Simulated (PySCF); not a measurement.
Geometry relaxation, with input and output: O2

- system: O2, multiplicity 3
- method: PBE/6-31G*, UKS (PySCF 2.14.0)

The geometry comes from this level: PBE0-D4/def2-TZVP symmetrised. Figures and captions count atoms from 1; the log counts them from 0 in places.

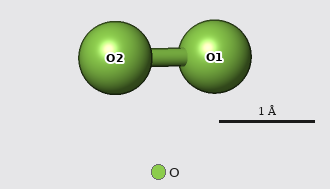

Figure 1. The starting structure (ball-and-stick view, seen at a tilt; atoms are numbered from 1 in the order of the input).

The input (calc.py)
```python
from pyscf import gto, dft, symm
from pyscf.hessian import thermo
from pyscf.geomopt.geometric_solver import kernel as optimise

system = gto.Mole()
system.atom = '''
O      0.000000     0.000000    -1.127038
O      0.000000     0.000000     1.127038
'''
system.max_memory = 1860
system.basis = '6-31g*'
system.verbose = 3
system.unit = 'bohr'
system.spin = 2
system.build()

ks = dft.UKS(system, xc='pbe')
ks.grids.level = 4
ks.conv_tol = 1e-10
converged, mol_eq = optimise(ks, maxsteps=80)
print('converged:', converged)
print(mol_eq.tostring())

ks.reset(mol_eq)
system = mol_eq
ks.kernel()
e_tot = ks.e_tot
print('E = %.10f Eh' % e_tot)
hess = ks.Hessian().kernel()
modes = thermo.harmonic_analysis(system, hess)
thermo.dump_normal_mode(system, modes)
symm.geom.TOLERANCE = 1e-3  # for the symmetry number
th = thermo.thermo(ks, modes['freq_au'], 298.15, 101325)
thermo.dump_thermo(system, th)
```

Machine: 1 thread of Arm Neoverse V2, 24 GiB of memory available, shared host.

Command:
```bash
OMP_NUM_THREADS=1 python calc.py
```

What the program printed
```
#|     Arguments passed to driver run_optimizer():      |#
customengine              <pyscf.geomopt.geometric_solver.PySCFEngine object>
maxiter                   80
----------------------------------------------------------
Custom engine selected.
Bonds will be generated from interatomic distances less than 1.20 times sum of covalent radii
6 internal coordinates being used (instead of 6 Cartesians)
Internal coordinate system (atoms numbered from 1):
Distance 1-2
Translation-X 1-2
Translation-Y 1-2
Translation-Z 1-2
Rotation-A 1-2
Rotation-B 1-2
Rotation-C 1-2
<class 'geometric.internal.Distance'> : 1
<class 'geometric.internal.TranslationX'> : 1
<class 'geometric.internal.TranslationY'> : 1
<class 'geometric.internal.TranslationZ'> : 1
<class 'geometric.internal.RotationA'> : 1
<class 'geometric.internal.RotationB'> : 1
<class 'geometric.internal.RotationC'> : 1
> ===== Optimization Info: ====
> Job type: Energy minimization
> Maximum number of optimization cycles: 80
> Initial / maximum trust radius (Angstrom): 0.100 / 0.300
> Convergence Criteria:
> Will converge when all 5 criteria are reached:
>  |Delta-E| < 1.00e-06
>  RMS-Grad  < 3.00e-04
>  Max-Grad  < 4.50e-04
>  RMS-Disp  < 1.20e-03
>  Max-Disp  < 1.80e-03
> === End Optimization Info ===

Geometry optimization cycle 1
Cartesian coordinates (Angstrom)
 Atom        New coordinates             dX        dY        dZ
   O   0.000000   0.000000  -0.596403    0.000000  0.000000  0.000000
   O   0.000000   0.000000   0.596403    0.000000  0.000000  0.000000

WARN: HOMO -0.231519371516831 >= LUMO -0.231519371516836

converged SCF energy = -150.175138176259  <S^2> = 2.0030417  2S+1 = 3.0020271
--------------- UKS_Scanner gradients ---------------
         x                y                z
0 O     0.0000000000     0.0000000000     0.0568137177
1 O    -0.0000000000    -0.0000000000    -0.0568137177
----------------------------------------------
cycle 1: E = -150.175138176  dE = -150.175  norm(grad) = 0.0803467
Step    0 : Gradient = 5.681e-02/5.681e-02 (rms/max) Energy = -150.1751381763
Hessian Eigenvalues: 5.00000e-02 5.00000e-02 5.00000e-02 ... 5.00000e-02 5.00000e-02 1.08523e+00

Geometry optimization cycle 2
Cartesian coordinates (Angstrom)
 Atom        New coordinates             dX        dY        dZ
   O  -0.000000  -0.000000  -0.610255   -0.000000 -0.000000 -0.013852
   O   0.000000   0.000000   0.610255    0.000000  0.000000  0.013852
converged SCF energy = -150.176871869023  <S^2> = 2.0031112  2S+1 = 3.0020734
--------------- UKS_Scanner gradients ---------------
         x                y                z
0 O    -0.0000000000     0.0000000000     0.0109236385
1 O     0.0000000000    -0.0000000000    -0.0109236385
----------------------------------------------
cycle 2: E = -150.176871869  dE = -0.00173369  norm(grad) = 0.0154484
Step    1 : Displace = 1.385e-02/1.385e-02 (rms/max) Trust = 1.000e-01 (=) Grad = 1.092e-02/1.092e-02 (rms/max) E (change) = -150.1768718690 (-1.734e-03) Quality = 1.166
Hessian Eigenvalues: 5.00000e-02 5.00000e-02 5.00000e-02 ... 5.00000e-02 5.00000e-02 8.76570e-01

Geometry optimization cycle 3
Cartesian coordinates (Angstrom)
 Atom        New coordinates             dX        dY        dZ
   O   0.000000  -0.000000  -0.613552    0.000000 -0.000000 -0.003297
   O  -0.000000   0.000000   0.613552   -0.000000  0.000000  0.003297
converged SCF energy = -150.176947384158  <S^2> = 2.0031264  2S+1 = 3.0020836
--------------- UKS_Scanner gradients ---------------
         x                y                z
0 O    -0.0000000000    -0.0000000000     0.0012726758
1 O     0.0000000000     0.0000000000    -0.0012726758
----------------------------------------------
cycle 3: E = -150.176947384  dE = -7.55151e-05  norm(grad) = 0.00179984
Step    2 : Displace = 3.297e-03/3.297e-03 (rms/max) Trust = 1.414e-01 (+) Grad = 1.273e-03/1.273e-03 (rms/max) E (change) = -150.1769473842 (-7.552e-05) Quality = 1.109
Hessian Eigenvalues: 5.00000e-02 5.00000e-02 5.00000e-02 ... 5.00000e-02 5.00000e-02 7.74444e-01

Geometry optimization cycle 4
Cartesian coordinates (Angstrom)
 Atom        New coordinates             dX        dY        dZ
   O   0.000000  -0.000000  -0.613987    0.000000  0.000000 -0.000435
   O  -0.000000   0.000000   0.613987   -0.000000 -0.000000  0.000435
converged SCF energy = -150.176948456111  <S^2> = 2.0031284  2S+1 = 3.0020849
--------------- UKS_Scanner gradients ---------------
         x                y                z
0 O    -0.0000000000    -0.0000000000     0.0000338263
1 O    -0.0000000000    -0.0000000000    -0.0000338263
----------------------------------------------
cycle 4: E = -150.176948456  dE = -1.07195e-06  norm(grad) = 4.78377e-05
Step    3 : Displace = 4.348e-04/4.348e-04 (rms/max) Trust = 2.000e-01 (+) Grad = 3.383e-05/3.383e-05 (rms/max) E (change) = -150.1769484561 (-1.072e-06) Quality = 1.025
Hessian Eigenvalues: 5.00000e-02 5.00000e-02 5.00000e-02 ... 5.00000e-02 5.00000e-02 7.53860e-01

Geometry optimization cycle 5
Cartesian coordinates (Angstrom)
 Atom        New coordinates             dX        dY        dZ
   O   0.000000  -0.000000  -0.613998    0.000000  0.000000 -0.000012
   O  -0.000000   0.000000   0.613998    0.000000  0.000000  0.000012
converged SCF energy = -150.176948456855  <S^2> = 2.0031284  2S+1 = 3.0020849
--------------- UKS_Scanner gradients ---------------
         x                y                z
0 O     0.0000000000     0.0000000000     0.0000000654
1 O    -0.0000000000    -0.0000000000    -0.0000000654
----------------------------------------------
cycle 5: E = -150.176948457  dE = -7.44166e-10  norm(grad) = 9.25128e-08
```

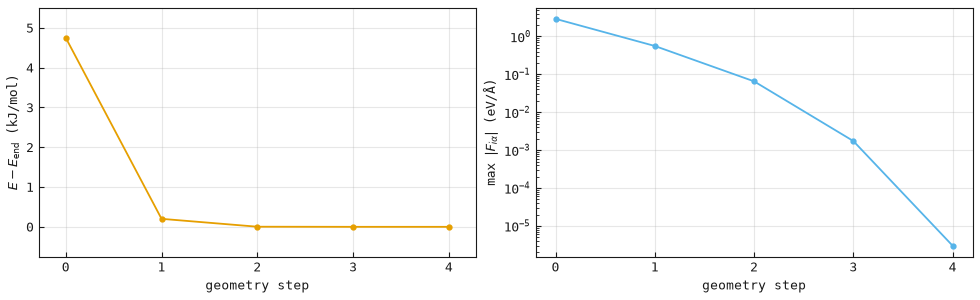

Figure 2. Progress of the relaxation, step by step (steps are counted from 0).

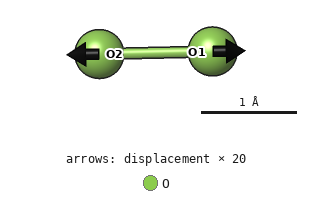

Figure 3. The starting structure with the displacements as black arrows, magnified 20 times (ball-and-stick view, seen at a tilt). The two geometries are laid on each other by the best rigid fit. The largest moves after the best rigid fit, 0.018 Å, are those of O1 and O2. Among the contacts that change: O1–O2 1.193 → 1.228 Å. Over 4 geometry steps the energy falls by 4.75 kJ/mol. The largest force component goes from 2.9 to under 0.0001 eV/Å. (Atoms are counted from 1 in the order of the input.)

```
Step    4 : Displace = 1.187e-05/1.187e-05 (rms/max) Trust = 2.828e-01 (+) Grad = 6.542e-08/6.542e-08 (rms/max) E (change) = -150.1769484569 (-7.442e-10) Quality = 0.981
Hessian Eigenvalues: 5.00000e-02 5.00000e-02 5.00000e-02 ... 5.00000e-02 5.00000e-02 7.53860e-01
Converged! =D

converged: True
O           0.00000000       -0.00000000       -0.61399847
O          -0.00000000        0.00000000        0.61399847

WARN: HOMO -0.23867848263493 >= LUMO -0.238678482634933

converged SCF energy = -150.176948456858  <S^2> = 2.0031284  2S+1 = 3.0020849
E = -150.1769484569 Eh
Mode                                 0
Irrep
Freq [cm^-1]                     1575.4429
Reduced mass [au]                  15.9990
Force const [Dyne/A]               23.3964
Char temp [K]                    2266.7116
Normal mode                   x     y     z
       0   O                 0.00 -0.00 -0.18
       1   O                -0.00  0.00  0.18
temperature 298.1500 [K]
pressure 101325.00 [Pa]
Rotational constants [GHz] inf 41.89477 41.89477
Symmetry number 2
Zero-point energy (ZPE) 0.00359 [Eh]   9423.241 [J/mol]
                           tot       elec      trans        rot        vib
Entropy [J/mol/K]       205.255      9.134    151.969     44.117      0.036
Cv [J/mol/K]             21.026      0.000     12.472      8.314      0.240
Cp [J/mol/K]             29.341      0.000     20.786      8.314      0.240
Internal energy [J/mol]                      3718.434   2478.956   9432.653
Internal energy [Eh]   -150.17100  -150.17695
Enthalpy [J/mol]                             6197.391   2478.956   9432.653
Enthalpy [Eh]          -150.17005
Gibbs free energy [J/mol]                  -39112.055 -10674.386   9422.004
Gibbs free energy [Eh] -150.19336
```

Trajectory as extended XYZ (Å, eV, eV/Å), 5 frames, from step=0 to step=4
```
2
Properties=species:S:1:pos:R:3:forces:R:3 step=0 energy=-4086.47369
O     0.0000    0.0000   -0.5964    0.0000   0.0000  -2.9215
O     0.0000    0.0000    0.5964    0.0000   0.0000   2.9215
2
Properties=species:S:1:pos:R:3:forces:R:3 step=1 energy=-4086.52087
O     0.0000    0.0000   -0.6103    0.0000   0.0000  -0.5617
O     0.0000    0.0000    0.6103    0.0000   0.0000   0.5617
2
Properties=species:S:1:pos:R:3:forces:R:3 step=2 energy=-4086.52292
O     0.0000    0.0000   -0.6136    0.0000   0.0000  -0.0654
O     0.0000    0.0000    0.6136    0.0000   0.0000   0.0654
2
Properties=species:S:1:pos:R:3:forces:R:3 step=3 energy=-4086.52295
O     0.0000    0.0000   -0.6140    0.0000   0.0000  -0.0017
O     0.0000    0.0000    0.6140    0.0000   0.0000   0.0017
2
Properties=species:S:1:pos:R:3:forces:R:3 step=4 energy=-4086.52295
O     0.0000    0.0000   -0.6140    0.0000   0.0000   0.0000
O     0.0000    0.0000    0.6140    0.0000   0.0000   0.0000
```

Results in brief

```tsv
quantity	value
outcome	converged
total energy	−150.176948 hartree
basis functions	28
⟨S²⟩	2.003
zero-point energy	0.003589 hartree
dipole moment	0.00 D
wavenumbers, lowest and highest	1575 cm⁻¹
wall time	13 s
peak memory	0.52 GiB
```
